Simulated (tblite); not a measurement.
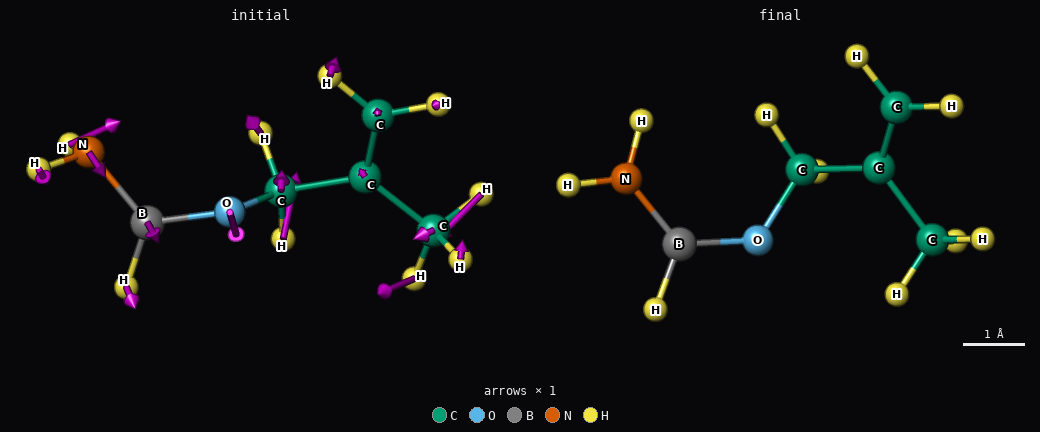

The structure of C₄H₁₀BNO before (left) and after (right) a relaxation, at one scale. The purple arrows give the displacements, at their true length.

The picture is a ball-and-stick view, seen at a tilt.

The calculation used GFN2-xTB geometry optimisation, gas phase (tblite 0.8.0). 

Describe what moved and what it gained.

Answer. After 143 geometry steps the energy has fallen by 189.8 kJ/mol. The largest move after the best rigid fit is that of an H atom, 1.28 Å. By element the largest moves are H 1.28 Å, O 1.15 Å, N 0.53 Å, B 0.44 Å, C 0.44 Å. Near-neighbour distances that change, for instance: B–O 1.476 → 1.347 Å, B–N 1.521 → 1.402 Å, H–N 1.045 → 1.003 Å, C–H 1.121 → 1.090 Å. Bond angles that change, for instance: C–O–B 108.0° → 126.4°, B–N–H 107.0° → 124.8°, B–N–H 107.0° → 122.5°. Among other motions, groups turn about B–O by about 90°, C–C by about 55°, C–C by about 50°. Cost: 1.2 s on 1 thread of Intel(R) Xeon(R) Platinum 8259CL CPU @ 2.50GHz, on a shared host.
